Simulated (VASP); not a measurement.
# MnSi: structure and properties in VASP, part 4 of 11

What structure and properties does optB86b-vdW + U give MnSi, and how near are they to the measured ones? The start is a cell from a database of measured crystal structures.

VASP 6.6.1; optB86b-vdW, DFT+U (Mn d 4 eV), spin-polarised from a ferromagnetic start; plane waves and PAW (Mn_pv, Si).

Still holding for the runs below: The magnetic state follows from one typed start and may not be the lowest. The k-mesh is coarse for a metal. A U on the itinerant d states of such a compound is hard to justify; it moves the bands at the Fermi level and favours large moments.

So far, moment of the cell, from the last line of the log (μB): step 2 (full relaxation (optB86b-vdW + U)) 13.6; step 3 (second relaxation) 13.6.

The database entry behind the starting cell differs from later determinations by our own check (0.1 to 0.3 % short, probably kX units), so it need not match the best structure at ambient conditions.

### 4. Single point with fields (optB86b-vdW + U)

The relaxed cell gets a fresh self-consistent run, on a basis set for its own volume, to fix the density and to check the remaining stress.

INCAR reads:

```
SYSTEM = MnSi
PREC = Accurate
ENCUT = 400
EDIFF = 1E-06
NELM = 100
ISMEAR = 0
SIGMA = 0.05
LREAL = .FALSE.
ALGO = Normal
GGA = MK
AGGAC = 0
LUSE_VDW = .TRUE.
PARAM1 = 0.1234
PARAM2 = 1
LASPH = .TRUE.
NBANDS = 56
ISPIN = 2
MAGMOM = 4 4 4 4 0 0 0 0
LDAU = .TRUE.
LDAUTYPE = 2
LDAUL = 2 -1
LDAUU = 4 0
LDAUJ = 0 0
LDAUPRINT = 1
LMAXMIX = 4
LORBIT = 11
LWAVE = .FALSE.
LCHARG = .TRUE.
ISIF = 2
LELF = .TRUE.
LVHAR = .TRUE.
```

POSCAR reads:

```
MnSi
1.0
    4.8891175910      0.0000000000      0.0000000000
    0.0000000000      4.8891175910      0.0000000000
    0.0000000000      0.0000000000      4.8891175910
Mn Si
4 4
Direct
    0.1443646528      0.1443646528      0.1443646528
    0.3556353472      0.8556353472      0.6443646528
    0.6443646528      0.3556353472      0.8556353472
    0.8556353472      0.6443646528      0.3556353472
    0.8441778057      0.8441778057      0.8441778057
    0.6558221943      0.1558221943      0.3441778057
    0.3441778057      0.6558221943      0.1558221943
    0.1558221943      0.3441778057      0.6558221943
```

KPOINTS reads:

```
Automatic mesh
0
Gamma
5 5 5
0 0 0
```

PAW data sets: Mn_pv and Si (PBE family, release 64).

Started as:

```console
mpirun -np 4 vasp_std
```

What it wrote:

```text
[banner, memory and clock lines left out]
running    4 mpi-ranks, on    1 nodes
 distrk:  each k-point on    4 cores,    1 groups
 distr:  one band on    1 cores,    4 groups

 POSCAR found type information on POSCAR MnSi
 POSCAR found :  2 types and       8 ions
 [... a notice as in an earlier step ...]

 [... a notice as in an earlier step ...]

 LDA part: xc-table for (Slater+PW92), standard interpolation
 POSCAR, INCAR and KPOINTS ok, starting setup
 FFT: planning ... GRIDC
 FFT: planning ... GRID_SOFT
 FFT: planning ... GRID
 WAVECAR not read
 entering main loop
       N       E                     dE             d eps       ncg     rms          rms(c)
DAV:   1     0.706328236788E+03    0.70633E+03   -0.30783E+04  2616   0.115E+03
DAV:   2     0.158521114124E+02   -0.69048E+03   -0.64799E+03  2472   0.370E+02
DAV:   3    -0.307325516784E+02   -0.46585E+02   -0.44817E+02  2752   0.108E+02
DAV:   4    -0.318108574497E+02   -0.10783E+01   -0.10729E+01  2856   0.157E+01
DAV:   5    -0.318273255772E+02   -0.16468E-01   -0.16466E-01  2688   0.221E+00    0.266E+01
DAV:   6    -0.334184140042E+02   -0.15911E+01   -0.45939E+01  2648   0.569E+01    0.312E+01
DAV:   7    -0.294438344803E+02    0.39746E+01   -0.13440E+01  2640   0.320E+01    0.109E+01
DAV:   8    -0.298187733203E+02   -0.37494E+00   -0.88169E-01  2960   0.416E+00    0.654E+00
DAV:   9    -0.296836626564E+02    0.13511E+00   -0.31480E-01  2992   0.377E+00    0.481E+00
DAV:  10    -0.298050423529E+02   -0.12138E+00   -0.96652E-02  2752   0.214E+00    0.269E+00
DAV:  11    -0.298559880563E+02   -0.50946E-01   -0.30940E-02  3080   0.110E+00    0.657E-01
DAV:  12    -0.298585329135E+02   -0.25449E-02   -0.54022E-03  2712   0.331E-01    0.360E-01
DAV:  13    -0.298593557477E+02   -0.82283E-03   -0.61352E-04  2840   0.137E-01    0.137E-01
DAV:  14    -0.298594386617E+02   -0.82914E-04   -0.10975E-04  2816   0.628E-02    0.866E-02
DAV:  15    -0.298594278121E+02    0.10850E-04   -0.48667E-05  2896   0.417E-02    0.730E-02
DAV:  16    -0.298594694404E+02   -0.41628E-04   -0.19524E-05  2568   0.312E-02    0.281E-02
DAV:  17    -0.298594768864E+02   -0.74460E-05   -0.92399E-06  2696   0.150E-02    0.557E-03
DAV:  18    -0.298594773679E+02   -0.48150E-06   -0.10286E-06  1744   0.487E-03
   1 F= -.29859477E+02 E0= -.29856131E+02  d E =-.669192E-02  mag=    13.5559
```

Run time: 24 s. Hardware: 4 MPI ranks of Intel Xeon 6975P-C (Granite Rapids), shared host; peak memory 0.93 GiB; 92 s of CPU time.

From OUTCAR (step 4):

```text
  LATTYP: Found a simple cubic cell.
 ALAT       =     4.8891175910

 Found     11 irreducible k-points:

   ENCUT  =  400.0 eV  29.40 Ry    5.42 a.u.   7.97  7.97  7.97*2*pi/ulx,y,z

   NELECT =      68.0000    total number of electrons

atom =   1  type =  1  l = 2

 onsite density matrix

spin component  1

  0.8850 -0.0096 -0.0030 -0.0096 -0.0004
 -0.0096  0.8850  0.0018 -0.0096 -0.0024
 -0.0030  0.0018  0.8767  0.0012 -0.0000
 -0.0096 -0.0096  0.0012  0.8850  0.0028
 -0.0004 -0.0024 -0.0000  0.0028  0.8767

spin component  2

  0.1212  0.0065 -0.0046  0.0065  0.0118
  0.0065  0.1212 -0.0079  0.0065 -0.0099
 -0.0046 -0.0079  0.1439  0.0125 -0.0000
  0.0065  0.0065  0.0125  0.1212 -0.0019
  0.0118 -0.0099 -0.0000 -0.0019  0.1439

 occupancies and eigenvectors

  o =  0.1079  v =  0.0000  0.0000  0.0000  0.0000  0.0000 -0.7243  0.1945 -0.2339  0.5299  0.3195      0.0000  0.0000  0.0000  0.0000  0.0000  0.0000  0.0000  0.0000  0.0000  0.0000
  o =  0.1079  v =  0.0000  0.0000  0.0000  0.0000  0.0000  0.1936 -0.7241 -0.3195  0.5305 -0.2339      0.0000  0.0000  0.0000  0.0000  0.0000  0.0000  0.0000  0.0000  0.0000  0.0000
  o =  0.1342  v =  0.0000  0.0000  0.0000  0.0000  0.0000 -0.5774 -0.5774 -0.0000 -0.5774 -0.0000      0.0000  0.0000  0.0000  0.0000  0.0000  0.0000  0.0000  0.0000  0.0000  0.0000
  o =  0.1506  v =  0.0000  0.0000  0.0000  0.0000  0.0000  0.2628 -0.2945  0.2281  0.0317  0.8895      0.0000  0.0000  0.0000  0.0000  0.0000  0.0000  0.0000  0.0000  0.0000  0.0000
  o =  0.1506  v =  0.0000  0.0000  0.0000  0.0000  0.0000 -0.1884 -0.1334  0.8895  0.3217 -0.2281      0.0000  0.0000  0.0000  0.0000  0.0000  0.0000  0.0000  0.0000  0.0000  0.0000
  o =  0.8658  v =  0.5774  0.5774 -0.0000  0.5774  0.0000  0.0000  0.0000  0.0000  0.0000  0.0000      0.0000  0.0000  0.0000  0.0000  0.0000  0.0000  0.0000  0.0000  0.0000  0.0000
  o =  0.8760  v = -0.1575  0.0885 -0.9798  0.0690 -0.0503  0.0000  0.0000  0.0000  0.0000  0.0000      0.0000  0.0000  0.0000  0.0000  0.0000  0.0000  0.0000  0.0000  0.0000  0.0000
  o =  0.8760  v =  0.0113  0.1308 -0.0503 -0.1420  0.9798  0.0000  0.0000  0.0000  0.0000  0.0000      0.0000  0.0000  0.0000  0.0000  0.0000  0.0000  0.0000  0.0000  0.0000  0.0000
  o =  0.8953  v =  0.2676 -0.7877 -0.0864  0.5201  0.1730  0.0000  0.0000  0.0000  0.0000  0.0000      0.0000  0.0000  0.0000  0.0000  0.0000  0.0000  0.0000  0.0000  0.0000  0.0000
  o =  0.8953  v = -0.7551  0.1458  0.1730  0.6093  0.0864  0.0000  0.0000  0.0000  0.0000  0.0000      0.0000  0.0000  0.0000  0.0000  0.0000  0.0000  0.0000  0.0000  0.0000  0.0000

atom =   2  type =  1  l = 2

 onsite density matrix

spin component  1

  0.8850  0.0096 -0.0030  0.0096 -0.0004
  0.0096  0.8850 -0.0018 -0.0096  0.0024
 -0.0030 -0.0018  0.8767 -0.0012 -0.0000
  0.0096 -0.0096 -0.0012  0.8850 -0.0028
 -0.0004  0.0024 -0.0000 -0.0028  0.8767

spin component  2

  0.1212 -0.0065 -0.0046 -0.0065  0.0118
 -0.0065  0.1212  0.0079  0.0065  0.0099
 -0.0046  0.0079  0.1439 -0.0125  0.0000
 -0.0065  0.0065 -0.0125  0.1212  0.0019
  0.0118  0.0099  0.0000  0.0019  0.1439

 occupancies and eigenvectors

  o =  0.1079  v =  0.0000  0.0000  0.0000  0.0000  0.0000 -0.4647 -0.7419  0.2007  0.2772  0.3413      0.0000  0.0000  0.0000  0.0000  0.0000  0.0000  0.0000  0.0000  0.0000  0.0000
  o =  0.1079  v =  0.0000  0.0000  0.0000  0.0000  0.0000 -0.5884  0.1082 -0.3413 -0.6966  0.2007      0.0000  0.0000  0.0000  0.0000  0.0000  0.0000  0.0000  0.0000  0.0000  0.0000
  o =  0.1342  v =  0.0000  0.0000  0.0000  0.0000  0.0000 -0.5774  0.5774  0.0000  0.5774  0.0000      0.0000  0.0000  0.0000  0.0000  0.0000  0.0000  0.0000  0.0000  0.0000  0.0000
  o =  0.1506  v =  0.0000  0.0000  0.0000  0.0000  0.0000  0.2854  0.2743  0.1087  0.0110  0.9118      0.0000  0.0000  0.0000  0.0000  0.0000  0.0000  0.0000  0.0000  0.0000  0.0000
  o =  0.1506  v =  0.0000  0.0000  0.0000  0.0000  0.0000 -0.1520  0.1711  0.9118 -0.3231 -0.1087      0.0000  0.0000  0.0000  0.0000  0.0000  0.0000  0.0000  0.0000  0.0000  0.0000
  o =  0.8658  v =  0.5774 -0.5774 -0.0000 -0.5774  0.0000  0.0000  0.0000  0.0000  0.0000  0.0000      0.0000  0.0000  0.0000  0.0000  0.0000  0.0000  0.0000  0.0000  0.0000  0.0000
  o =  0.8760  v =  0.1579  0.0765  0.9714  0.0814  0.1376  0.0000  0.0000  0.0000  0.0000  0.0000      0.0000  0.0000  0.0000  0.0000  0.0000  0.0000  0.0000  0.0000  0.0000  0.0000
  o =  0.8760  v = -0.0029 -0.1381 -0.1376  0.1353  0.9714  0.0000  0.0000  0.0000  0.0000  0.0000      0.0000  0.0000  0.0000  0.0000  0.0000  0.0000  0.0000  0.0000  0.0000  0.0000
  o =  0.8953  v = -0.1069  0.6341  0.0022 -0.7410  0.1934  0.0000  0.0000  0.0000  0.0000  0.0000      0.0000  0.0000  0.0000  0.0000  0.0000  0.0000  0.0000  0.0000  0.0000  0.0000
  o =  0.8953  v =  0.7939  0.4895 -0.1934  0.3044  0.0022  0.0000  0.0000  0.0000  0.0000  0.0000      0.0000  0.0000  0.0000  0.0000  0.0000  0.0000  0.0000  0.0000  0.0000  0.0000

atom =   3  type =  1  l = 2

 onsite density matrix

spin component  1

  0.8850  0.0096  0.0030 -0.0096  0.0004
  0.0096  0.8850  0.0018  0.0096 -0.0024
  0.0030  0.0018  0.8767 -0.0012 -0.0000
 -0.0096  0.0096 -0.0012  0.8850 -0.0028
  0.0004 -0.0024 -0.0000 -0.0028  0.8767

spin component  2

  0.1212 -0.0065  0.0046  0.0065 -0.0118
 -0.0065  0.1212 -0.0079 -0.0065 -0.0099
[...]
o =  0.8953  v =  0.7734  0.5675  0.1914 -0.2059 -0.0272  0.0000  0.0000  0.0000  0.0000  0.0000      0.0000  0.0000  0.0000  0.0000  0.0000  0.0000  0.0000  0.0000  0.0000  0.0000

atom =   4  type =  1  l = 2

 onsite density matrix

spin component  1

  0.8850 -0.0096  0.0030  0.0096  0.0004
 -0.0096  0.8850 -0.0018  0.0096  0.0024
  0.0030 -0.0018  0.8767  0.0012 -0.0000
  0.0096  0.0096  0.0012  0.8850  0.0028
  0.0004  0.0024 -0.0000  0.0028  0.8767

spin component  2

  0.1212  0.0065  0.0046 -0.0065 -0.0118
  0.0065  0.1212  0.0079 -0.0065  0.0099
  0.0046  0.0079  0.1439  0.0125  0.0000
 -0.0065 -0.0065  0.0125  0.1212 -0.0019
 -0.0118  0.0099  0.0000 -0.0019  0.1439

 occupancies and eigenvectors

  o =  0.1079  v =  0.0000  0.0000  0.0000  0.0000  0.0000 -0.7495  0.3913  0.1340 -0.3582 -0.3726      0.0000  0.0000  0.0000  0.0000  0.0000  0.0000  0.0000  0.0000  0.0000  0.0000
  o =  0.1079  v =  0.0000  0.0000  0.0000  0.0000  0.0000 -0.0191 -0.6395  0.3726 -0.6586  0.1340      0.0000  0.0000  0.0000  0.0000  0.0000  0.0000  0.0000  0.0000  0.0000  0.0000
  o =  0.1342  v =  0.0000  0.0000  0.0000  0.0000  0.0000 -0.5774 -0.5774 -0.0000  0.5774  0.0000      0.0000  0.0000  0.0000  0.0000  0.0000  0.0000  0.0000  0.0000  0.0000  0.0000
  o =  0.1506  v =  0.0000  0.0000  0.0000  0.0000  0.0000 -0.3087  0.2375 -0.0637 -0.0713  0.9160      0.0000  0.0000  0.0000  0.0000  0.0000  0.0000  0.0000  0.0000  0.0000  0.0000
  o =  0.1506  v =  0.0000  0.0000  0.0000  0.0000  0.0000 -0.0960 -0.2194 -0.9160 -0.3154 -0.0637      0.0000  0.0000  0.0000  0.0000  0.0000  0.0000  0.0000  0.0000  0.0000  0.0000
  o =  0.8658  v =  0.5774  0.5774 -0.0000 -0.5774 -0.0000  0.0000  0.0000  0.0000  0.0000  0.0000      0.0000  0.0000  0.0000  0.0000  0.0000  0.0000  0.0000  0.0000  0.0000  0.0000
  o =  0.8760  v = -0.1579  0.0791  0.9739 -0.0788  0.1187  0.0000  0.0000  0.0000  0.0000  0.0000      0.0000  0.0000  0.0000  0.0000  0.0000  0.0000  0.0000  0.0000  0.0000  0.0000
  o =  0.8760  v = -0.0002 -0.1366 -0.1187 -0.1368  0.9739  0.0000  0.0000  0.0000  0.0000  0.0000      0.0000  0.0000  0.0000  0.0000  0.0000  0.0000  0.0000  0.0000  0.0000  0.0000
  o =  0.8953  v =  0.2816 -0.7903  0.0896 -0.5087 -0.1713  0.0000  0.0000  0.0000  0.0000  0.0000      0.0000  0.0000  0.0000  0.0000  0.0000  0.0000  0.0000  0.0000  0.0000  0.0000
  o =  0.8953  v = -0.7499  0.1311 -0.1713 -0.6189 -0.0896  0.0000  0.0000  0.0000  0.0000  0.0000      0.0000  0.0000  0.0000  0.0000  0.0000  0.0000  0.0000  0.0000  0.0000  0.0000

 E-fermi :   8.9472

 spin component 1
 k-point     1 :       0.0000    0.0000    0.0000
  band No.  band energies     occupation
    ...
     35       5.8391      1.00000
     36       5.8391      1.00000
     37       6.3974      1.00000
     38       6.3974      1.00000
     39       6.3974      1.00000
     40       9.2348      0.00000
     41       9.2348      0.00000
     42       9.2348      0.00000
     43      10.0720      0.00000
     44      10.0720      0.00000
    ...

 k-point     2 :       0.2000    0.0000    0.0000
  band No.  band energies     occupation
    ...
     37       6.3293      1.00000
     38       6.3892      1.00000
     39       7.7241      1.00000
     40       8.2250      1.00000
     41       8.5670      1.00000
     42       9.0214      0.01804
     43       9.2366      0.00000
     44      10.5078      0.00000
     45      10.9915      0.00000
     46      11.0530      0.00000
    ...

 k-point     3 :       0.4000    0.0000    0.0000
  band No.  band energies     occupation
    ...
     38       6.3500      1.00000
     39       7.7210      1.00000
     40       8.0036      1.00000
     41       8.0301      1.00000
     42       8.1141      1.00000
     43      10.1967      0.00000
     44      11.0530      0.00000
     45      11.4805      0.00000
     46      11.4877      0.00000
     47      11.9528      0.00000
    ...

 k-point     4 :       0.2000    0.2000    0.0000
  band No.  band energies     occupation
    ...
     37       6.3460      1.00000
     38       6.7497      1.00000
     39       7.6066      1.00000
     40       8.1671      1.00000
     41       8.4662      1.00000
     42       9.1536      0.00000
     43       9.3932      0.00000
     44       9.8228      0.00000
     45      11.0231      0.00000
     46      11.3615      0.00000
    ...

Total vdW correction in eV:     10.6227877

  Total        0.0293479      0.0293479      0.0293479      0.0000000      0.0000000      0.0000000
  in kB        0.4023425      0.4023425      0.4023425      0.0000000      0.0000000      0.0000000
  external PRESSURE =       0.4023425 kB  Pullay stress =       0.0000000 kB

  energy-cutoff  :      400.00
  volume of cell :      116.87
      direct lattice vectors                 reciprocal lattice vectors
     4.889117591  0.000000000  0.000000000     0.204535886  0.000000000  0.000000000
     0.000000000  4.889117591  0.000000000     0.000000000  0.204535886  0.000000000
     0.000000000  0.000000000  4.889117591     0.000000000  0.000000000  0.204535886

 POSITION                                       TOTAL-FORCE (eV/Angst)
 -----------------------------------------------------------------------------------
      0.70582      0.70582      0.70582         0.001658      0.001658      0.001658
      1.73874      4.18330      3.15037        -0.001658     -0.001658      0.001658
      3.15037      1.73874      4.18330         0.001658     -0.001658     -0.001658
      4.18330      3.15037      1.73874        -0.001658      0.001658     -0.001658
      4.12728      4.12728      4.12728         0.002662      0.002662      0.002662
      3.20639      0.76183      1.68273        -0.002662     -0.002662      0.002662
      1.68273      3.20639      0.76183         0.002662     -0.002662     -0.002662
      0.76183      1.68273      3.20639        -0.002662      0.002662     -0.002662
 -----------------------------------------------------------------------------------
    total drift:                                0.000001      0.000000      0.000000

  FREE ENERGIE OF THE ION-ELECTRON SYSTEM (eV)
  ---------------------------------------------------
  free  energy   TOTEN  =       -29.8594773679 eV

  energy  without entropy=      -29.8527854513  energy(sigma->0) =      -29.85613141

Total vdW correction in eV:     10.6227927

[... 7 parts as in an earlier step ...]

[... 10 further parts left out ...]
```

With spin, VASP writes an ELF for each channel.

Numbers from this step:

```
SCF cycles : 18
pressure   : 0.04023 GPa
```

Valence electrons inside each PAW sphere by angular momentum. Sphere charges, by row:

```tsv
atom	s (e)	p (e)	d (e)	tot (e)
Mn1	0.291	6.276	5.035	11.6
Mn2	0.291	6.276	5.035	11.6
Mn3	0.291	6.276	5.035	11.6
Mn4	0.291	6.276	5.035	11.6
Si5	0.797	0.816	0	1.613
Si6	0.797	0.816	0	1.613
Si7	0.797	0.816	0	1.613
Si8	0.797	0.816	0	1.613
```

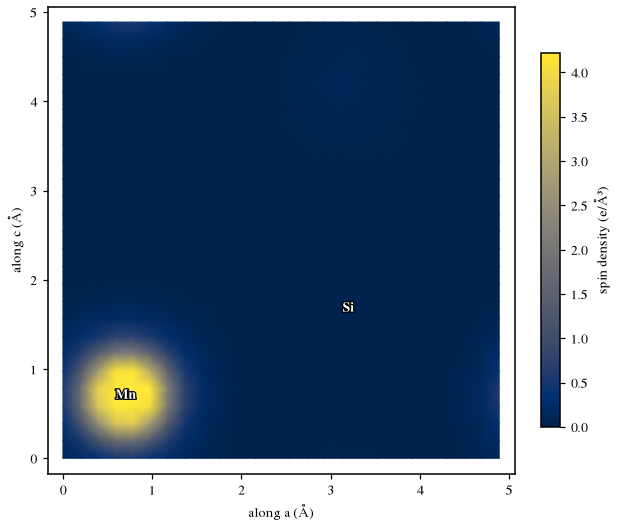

Spin density in the ac plane at fractional y = 0.144, with atoms of Mn and Si within 0.2 Å of it.

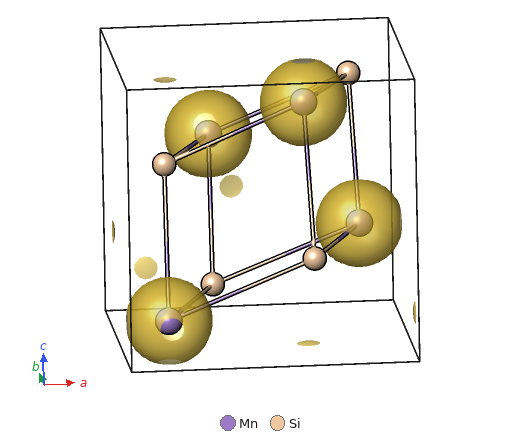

Surface of spin density = 0.49 e/Å³, which holds about 70 % of the integral of its size.

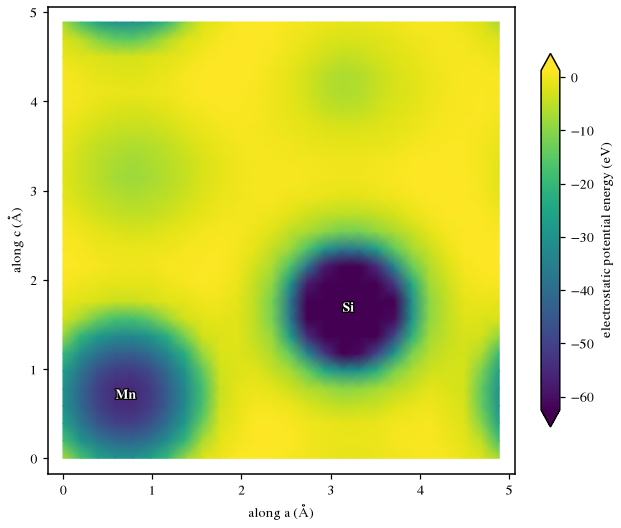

Electrostatic potential energy in the ac plane at fractional y = 0.144, with atoms of Mn and Si within 0.2 Å of it. With pseudopotentials it is smooth inside the atoms' cores, unlike the true potential.

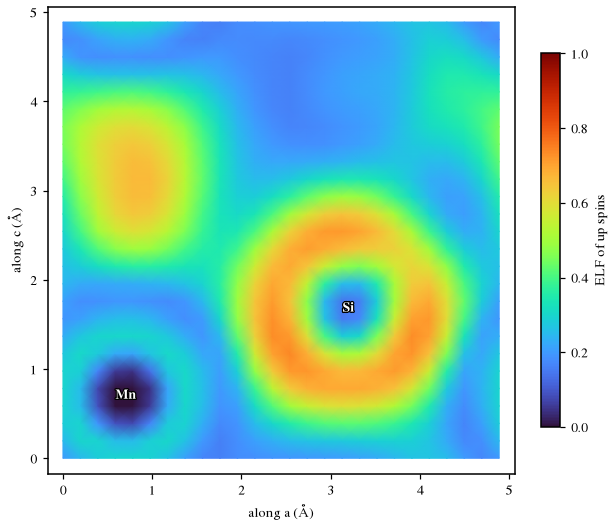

ELF of up spins in the ac plane at fractional y = 0.144, with atoms of Mn and Si within 0.2 Å of it. It is the smooth field of the valence electrons, not physical close to the nuclei.

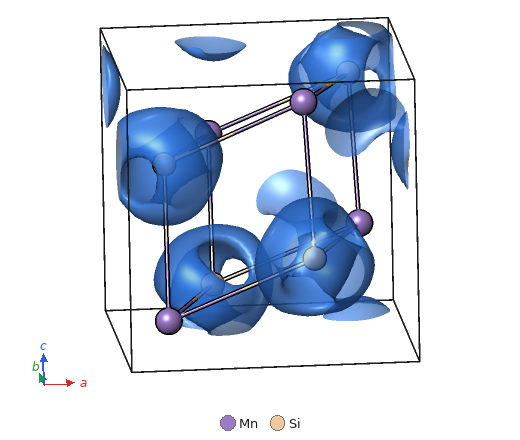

Surface of ELF of up spins = 0.67.

In this run the pressure is 0.04 GPa, small enough to go on.

(Part 4 of 11 ends here.)

[Lines on the potential files, build, host, timing and source positions are cut from VASP's logs without a mark.]

[Logs are printed without paths, hosts, clocks, repeated set-up lines and the standing remarks that a program may print on its own settings, such as how far it seeks lower states.]

[Hosts, paths, dates, database ids (printed as entryN), source tags and the programs' standing remarks are cut or masked in the printed files.]

[A measured line is paired with the nearest computed mode of its activity, which favours agreement.]

[In band tables of VASP the shares of atoms and orbitals are scaled to a sum of 1 inside the atoms' spheres.]
